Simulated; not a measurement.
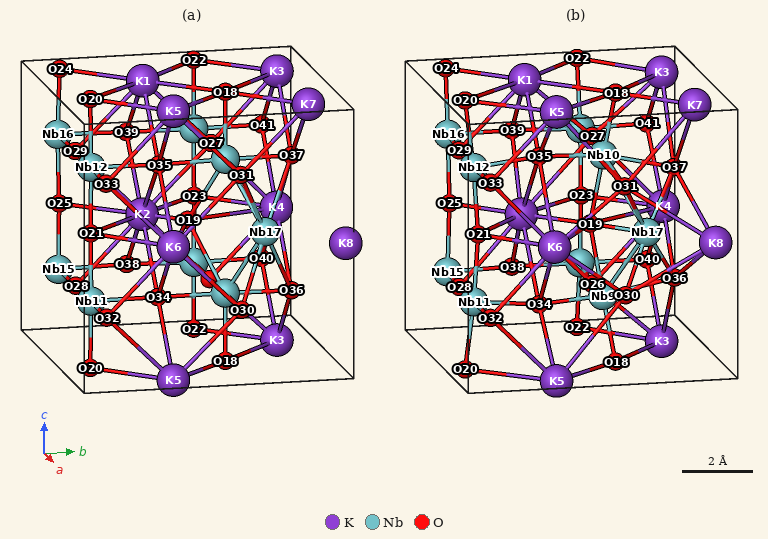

The structure of a defect cell of composition K$_{8}$Nb$_{9}$O$_{24}$ before (left) and after (right) a relaxation, at one scale.

The picture is a ball-and-stick view of the cell of the calculation (origin shifted), seen slightly off an axis.

These are results of DFT, PBEsol, PAW, plane waves, not measurements. Set-up: plane-wave cutoff 420 eV; k-point mesh 1 × 1 × 1; mesh shifted by (0.25, 0.25, 0.25); collinear spin; atoms relaxed in a fixed cell; force threshold 0.03 eV/Å; at most 80 steps.

What changed between the two?

Answer. The energy falls by 17.141 eV per cell of the calculation in 10 geometry steps. Largest force component: 18 eV/Å at the start, 0.02 eV/Å at the end. The atom that moves furthest is an O atom (0.63 Å along [1 1 0]). By element the largest moves are O 0.63 Å, K 0.45 Å, Nb 0.24 Å. The cell doesn't change. Some distances before and after: K–O 1.557 → 2.340 Å, Nb–O 2.642 → 1.891 Å, K–O 1.563 → 2.220 Å, K–O 3.629 → 3.038 Å. New bonds form: Nb–O (2.64 → 1.89 Å). Bond angles that change, for instance: Nb–O–Nb 115.1° → 157.0°, Nb–O–Nb 179.4° → 154.4°, Nb–O–Nb 178.3° → 153.8°. The program noted that the starting moments weren't kept. The run took 49 s on 8 threads of Intel(R) Xeon(R) 6975P-C, peak memory 1.5 GiB.

Limits of the set-up: the periodic images lie only 8.0 Å apart, so the values are limited by the cell's size.
